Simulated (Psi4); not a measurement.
# Geometry relaxation of C2H3Al (part 1 of 4)

System: C2H3Al.
Method: TPSSh/def2-SVP, RKS, dispersion D3(BJ) (Psi4 1.11).

The run did not end well. The geometry comes from this level: PBE0-D4/def2-TZVP.

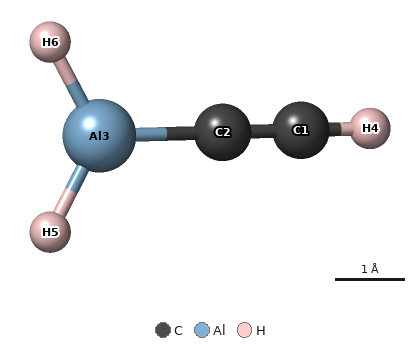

*The starting structure (ball-and-stick view, seen at a tilt; atoms are numbered from 1 in the order of the input). Sticks mark near contacts.*

Outcome:

| quantity | value |
| --- | --- |
| outcome | not converged |
| hardware | 1 thread of AMD EPYC (Zen 3), 32 GiB of memory available, shared host |
| wall time | 6.1 min |
| peak memory | 0.75 GiB |

The run did not converge: “psi4.driver.p4util.exceptions.OptimizationConvergenceError: Could not converge geometry optimization in 60 iterations.” Its last values are not results.

Input file (c2h3al.py):
```python
import psi4

psi4.set_memory('1600 MB')
psi4.set_num_threads(1)
psi4.core.set_output_file('run.log', False)

with open('c2h3al.xyz') as f:
    atoms = ''.join(f.readlines()[2:])
mol = psi4.geometry('0 1\n' + atoms + '')

psi4.set_options({
    'reference': 'rks',
    'geom_maxiter': 60,
})

result, w = psi4.optimize("tpssh-d3bj/def2-SVP", molecule=mol, return_wfn=True)
print(f'tpssh-d3bj/def2-SVP energy: {result:.10f} Eh')
mol.save_xyz_file('final.xyz', False)
for k, v in sorted(psi4.core.scalar_variables().items()):
    print(f'{k:45s} {v:18.10f}')
```

File c2h3al.xyz:
```
6
C2H3Al
C     -0.792800    -1.637600    -0.298100
C     -0.266100    -0.564200    -0.106200
Al     0.564800     1.124200     0.195000
H     -1.257000    -2.583100    -0.467400
H      1.356700     1.804700    -0.990500
H      0.436600     1.792000     1.621000
```

Launch command:
```bash
python c2h3al.py
```

The program's output:
```
gradient() will perform analytic gradient computation.

   => Loading Basis Set <=

    Name: DEF2-SVP
    Role: ORBITAL
    Keyword: BASIS

   => TPSSH-D3(BJ): Empirical Dispersion <=

        s6 =       1.000000
        s8 =       2.238200
        a1 =       0.452900
        a2 =       4.655000

         ---------------------------------------------------------
                                   SCF
                              RKS Reference
                        1 Threads,   1525 MiB Core
         ---------------------------------------------------------

  ==> Geometry <==

    Molecular point group: c1
    Full point group: C1

    Geometry (in Angstrom), charge = 0, multiplicity = 1:

       Center              X                  Y                   Z               Mass
    ------------   -----------------  -----------------  -----------------  -----------------
         C           -0.849699708382    -1.728935539737    -0.308731906883    12.000000000000
         C           -0.322999708382    -0.655535539737    -0.116831906883    12.000000000000
         AL           0.507900291618     1.032864460263     0.184368093117    26.981538530000
         H           -1.313899708382    -2.674435539737    -0.478031906883     1.007825032230
         H            1.299800291618     1.713364460263    -1.001131906883     1.007825032230
         H            0.379700291618     1.700664460263     1.610368093117     1.007825032230

  Running in c1 symmetry.

  Rotational constants: A =      4.36348  B =      0.15968  C =      0.15404 [cm^-1]
  Rotational constants: A = 130813.91871  B =   4787.01845  C =   4618.02634 [MHz]
  Nuclear repulsion =   69.410462182866823

  Charge       = 0
  Multiplicity = 1
  Electrons    = 28
  Nalpha       = 14
  Nbeta        = 14

  ==> Algorithm <==

  SCF Algorithm Type is DF.
  DIIS enabled.
  MOM disabled.
  Fractional occupation disabled.
  Guess Type is SAD.
  Energy threshold   = 1.00e-08
  Density threshold  = 1.00e-08
  Integral threshold = 1.00e-12

  ==> Primary Basis <==

  Basis Set: DEF2-SVP
    Blend: DEF2-SVP
    Number of shells: 29
    Number of basis functions: 61
    Number of Cartesian functions: 64
    Spherical Harmonics?: true
    Max angular momentum: 2

  ==> DFT Potential <==

   => LibXC <=

    Version 7.1.2

   => Composite Functional: TPSSH-D3BJ2B <=

    TPSSh-d3bj2b Hyb-GGA Exchange-Correlation Functional

    Deriv               =              1
    GGA                 =           TRUE
    Meta                =           TRUE

    Exchange Hybrid     =           TRUE
    MP2 Hybrid          =          FALSE

   => Exchange Functionals <=

    0.9000   Tao, Perdew, Staroverov & Scuseria

   => Exact (HF) Exchange <=

    0.1000               HF

   => Correlation Functionals <=

    1.0000   Tao, Perdew, Staroverov & Scuseria

   => LibXC Density Thresholds  <==

    XC_HYB_MGGA_XC_TPSSH:  1.00E-15

   => Molecular Quadrature <=

    Radial Scheme          =       TREUTLER
    Pruning Scheme         =           NONE
    Nuclear Scheme         =       TREUTLER

    Blocking Scheme        =         OCTREE
    BS radius alpha        =              1
    Pruning alpha          =              1
    Radial Points          =             75
    Spherical Points       =            302
    Total Points           =         131069
    Total Blocks           =           1043
    Max Points             =            255
    Max Functions          =             61
    Weights Tolerance      =       1.00E-15

   => Loading Basis Set <=

    Name: (DEF2-SVP AUX)
    Role: JKFIT
    Keyword: DF_BASIS_SCF

  ==> Integral Setup <==

  DFHelper Memory: AOs need 0.011 GiB; user supplied 0.652 GiB.
  SCF_SUBTYPE=INCORE selected. In-core MEM_DF algorithm will be used.
  Using in-core AOs.

  ==> MemDFJK: Density-Fitted J/K Matrices <==

    J tasked:                   Yes
    K tasked:                   Yes
    wK tasked:                   No
    Memory [MiB]:               668
    Algorithm:                 Core
    Schwarz Cutoff:           1E-12
    Mask sparsity (%):       2.1500
    Fitting Condition:        1E-10

   => Auxiliary Basis Set <=

  Basis Set: (DEF2-SVP AUX)
    Blend: DEF2-UNIVERSAL-JKFIT
    Number of shells: 106
    Number of basis functions: 332
    Number of Cartesian functions: 393
    Spherical Harmonics?: true
    Max angular momentum: 4

  Cached 100.0% of DFT collocation blocks in 0.465 [GiB].

  Minimum eigenvalue in the overlap matrix is 8.2716284880E-04.
  Reciprocal condition number of the overlap matrix is 1.9487814026E-04.
    Using symmetric orthogonalization.

  ==> Pre-Iterations <==

  SCF Guess: Superposition of Atomic Densities via on-the-fly atomic UHF (no occupation information).

   -------------------------
    Irrep   Nso     Nmo
   -------------------------
     A         61      61
   -------------------------
    Total      61      61
   -------------------------

  ==> Iterations <==

                           Total Energy        Delta E     RMS |[F,P]|

   @DF-RKS iter SAD:  -319.53668634182986   -3.19537e+02   0.00000e+00
   @DF-RKS iter   1:  -320.04975913735359   -5.13073e-01   9.33876e-03 DIIS/ADIIS
   @DF-RKS iter   2:  -319.87601750722985    1.73742e-01   1.23245e-02 DIIS/ADIIS
   @DF-RKS iter   3:  -320.25365933285656   -3.77642e-01   1.66678e-03 DIIS/ADIIS
   @DF-RKS iter   4:  -320.25208260930646    1.57672e-03   1.91457e-03 DIIS/ADIIS
   @DF-RKS iter   5:  -320.25957729270431   -7.49468e-03   2.29029e-04 DIIS/ADIIS
   @DF-RKS iter   6:  -320.25971378970587   -1.36497e-04   1.29724e-05 DIIS
   @DF-RKS iter   7:  -320.25971420003054   -4.10325e-07   1.16906e-06 DIIS
   @DF-RKS iter   8:  -320.25971420416494   -4.13439e-09   2.48788e-07 DIIS
   @DF-RKS iter   9:  -320.25971420432643   -1.61492e-10   3.60669e-08 DIIS
   @DF-RKS iter  10:  -320.25971420433007   -3.63798e-12   3.48474e-09 DIIS
  Energy and wave function converged.

  ==> Post-Iterations <==

   Electrons on quadrature grid:
      Ntotal   =   28.0000053497 ; deviation = 5.350e-06

    Orbital Energies [Eh]
    ---------------------

    Doubly Occupied:

       1A    -55.910999     2A    -10.133972     3A    -10.105894
       4A     -4.087378     5A     -2.640099     6A     -2.630777
       7A     -2.629468     8A     -0.713816     9A     -0.527004
      10A     -0.430771    11A     -0.334869    12A     -0.305128
      13A     -0.280833    14A     -0.269351

    Virtual:

      15A     -0.077706    16A      0.000441    17A      0.041453
      18A      0.043162    19A      0.051990    20A      0.091540
      21A      0.110258    22A      0.150457    23A      0.265970
      24A      0.285282    25A      0.309790    26A      0.318340
      27A      0.398604    28A      0.443512    29A      0.480617
      30A      0.486884    31A      0.522427    32A      0.527396
      33A      0.540317    34A      0.646233    35A      0.653654
      36A      0.683812    37A      0.699374    38A      0.790685
      39A      0.875173    40A      0.940559    41A      1.038313
      42A      1.258937    43A      1.320059    44A      1.338519
      45A      1.529257    46A      1.534205    47A      1.552473
      48A      1.588562    49A      1.616168    50A      1.695075
      51A      1.833488    52A      1.842159    53A      1.920116
      54A      1.933510    55A      2.021727    56A      2.108606
      57A      2.200116    58A      2.697850    59A      2.723012
      60A      2.746289    61A      3.676865

    Final Occupation by Irrep:
              A
    DOCC [    14 ]
    NA   [    14 ]
    NB   [    14 ]

  @DF-RKS Final Energy:  -320.25971420433007

   => Energetics <=

    Nuclear Repulsion Energy =             69.4104621828668229
    One-Electron Energy =                -578.4589851208879736
    Two-Electron Energy =                 216.4027795284417266
    DFT Exchange-Correlation Energy =     -27.6102468281855664
    Empirical Dispersion Energy =          -0.0037239665650465
    VV10 Nonlocal Energy =                  0.0000000000000000
    Total Energy =                       -320.2597142043300096

Computation Completed

Properties will be evaluated at   0.000000,   0.000000,   0.000000 [a0]

Properties computed using the SCF density matrix

 Multipole Moments:

 ------------------------------------------------------------------------------------
     Multipole            Electronic (a.u.)      Nuclear  (a.u.)        Total (a.u.)
 ------------------------------------------------------------------------------------

 L = 1.  Multiply by 2.5417464519 to convert [e a0] to [Debye]
 Dipole X            :          0.0070002           -0.1282970           -0.1212968
 Dipole Y            :          0.0169972           -0.2645524           -0.2475552
 Dipole Z            :          0.0035020           -0.0479866           -0.0444845
 Magnitude           :                                                    0.2792407

 ------------------------------------------------------------------------------------

	total time  =          9 seconds =       0.15 minutes

         ------------------------------------------------------------
                                   SCF GRAD
         ------------------------------------------------------------

  ==> Geometry <==

    Molecular point group: c1
    Full point group: C1

    Geometry (in Angstrom), charge = 0, multiplicity = 1:

       Center              X                  Y                   Z               Mass
    ------------   -----------------  -----------------  -----------------  -----------------
         C           -0.849699708382    -1.728935539737    -0.308731906883    12.000000000000
         C           -0.322999708382    -0.655535539737    -0.116831906883    12.000000000000
         AL           0.507900291618     1.032864460263     0.184368093117    26.981538530000
         H           -1.313899708382    -2.674435539737    -0.478031906883     1.007825032230
         H            1.299800291618     1.713364460263    -1.001131906883     1.007825032230
         H            0.379700291618     1.700664460263     1.610368093117     1.007825032230

  Nuclear repulsion =   69.410462182866823

  ==> Basis Set <==

  Basis Set: DEF2-SVP
    Blend: DEF2-SVP
    Number of shells: 29
    Number of basis functions: 61
    Number of Cartesian functions: 64
    Spherical Harmonics?: true
    Max angular momentum: 2

  ==> DFJKGrad: Density-Fitted SCF Gradients <==

    Gradient:                    1
    J tasked:                  Yes
    K tasked:                  Yes
    wK tasked:                  No
    Integrals threads:           1
    Memory [MiB]:             1144
    Schwarz Cutoff:          1E-12
    Fitting Condition:       1E-10

   => Auxiliary Basis Set <=

  Basis Set: (DEF2-SVP AUX)
    Blend: DEF2-UNIVERSAL-JKFIT
    Number of shells: 106
    Number of basis functions: 332
    Number of Cartesian functions: 393
    Spherical Harmonics?: true
    Max angular momentum: 4

   => Molecular Quadrature <=

    Radial Scheme          =       TREUTLER
    Pruning Scheme         =           NONE
    Nuclear Scheme         =       TREUTLER

    Blocking Scheme        =         OCTREE
    BS radius alpha        =              1
    Pruning alpha          =              1
    Radial Points          =             75
    Spherical Points       =            302
    Total Points           =         131069
    Total Blocks           =           1043
    Max Points             =            255
    Max Functions          =             61
    Weights Tolerance      =       1.00E-15

  -Total Gradient:
     Atom            X                  Y                   Z
    ------   -----------------  -----------------  -----------------
       1        0.009993668324     0.020324299213     0.003643959032
       2       -0.011202985781    -0.022779535370    -0.004071245698
       3       -0.001344213685    -0.002763563353    -0.000516630463
       4        0.002875589122     0.005862151124     0.001039069964
       5       -0.000169845682    -0.000324363755    -0.000026572495
       6       -0.000149151113    -0.000312810140    -0.000067440705

	total time  =          1 seconds =       0.02 minutes

    			-----------------------------------------

    			 OPTKING 3.0: for geometry optimizations

    			        with contributions from

    			-----------------------------------------

	                            ===> Fragment 1 <==

	 Z (Atomic Numbers)          Masses                          Geom
	       6.000000            12.000000         -1.60569974 -3.26721466 -0.58341875
	       6.000000            12.000000         -0.61038099 -1.23878264 -0.22078031
	      13.000000            26.981539          0.95979245  1.95183095  0.34840520
	       1.000000             1.007825         -2.48291061 -5.05395071 -0.90334938
	       1.000000             1.007825          2.45626657  3.23778958 -1.89186512
	       1.000000             1.007825          0.71752956  3.21379006  3.04315466

	 - Coordinate -           - BOHR/RAD -       - ANG/DEG -
	 R(1,2)           =         2.288384           1.210961
	 R(1,4)           =         2.016006           1.066824
	 R(2,3)           =         3.601310           1.905731
	 R(3,5)           =         2.985287           1.579746
	 R(3,6)           =         2.985449           1.579832
	 L(1,2,3)         =         3.140372         179.930054
	 l(1,2,3)         =         3.141593         180.000000
	 L(2,1,4)         =         3.141277         179.981906
	 l(2,1,4)         =         3.141593         180.000000
	 B(2,3,5)         =         2.073269         118.789577
	 B(2,3,6)         =         2.073478         118.801543
	 B(5,3,6)         =         2.136438         122.408879

	        --- Internal Coordinate Step in ANG or DEG, aJ/ANG or AJ/DEG ---
	-------------------------------------------------------------------------------
	           Coordinate      Previous         Force          Change          New
	           ----------      --------        ------          ------        ------
	               R(1,2)       1.21096        0.24345        0.01570       1.22666
	               R(1,4)       1.06682        0.05446        0.00927       1.07609
	               R(2,3)       1.90573        0.03162        0.01047       1.91620
	               R(3,5)       1.57975        0.00169        0.00078       1.58053
	               R(3,6)       1.57983        0.00150        0.00069       1.58052
	             L(1,2,3)     179.93005        0.00000        0.00911     179.93916
	             l(1,2,3)     180.00000       -0.00000       -0.00176     179.99824
	             L(2,1,4)     179.98191        0.00000        0.00672     179.98862
	             l(2,1,4)     180.00000       -0.00000       -0.00377     179.99623
	             B(2,3,5)     118.78958        0.00002        0.10870     118.89828
	             B(2,3,6)     118.80154        0.00002        0.10714     118.90868
	             B(5,3,6)     122.40888       -0.00005       -0.21584     122.19304
	-------------------------------------------------------------------------------
```
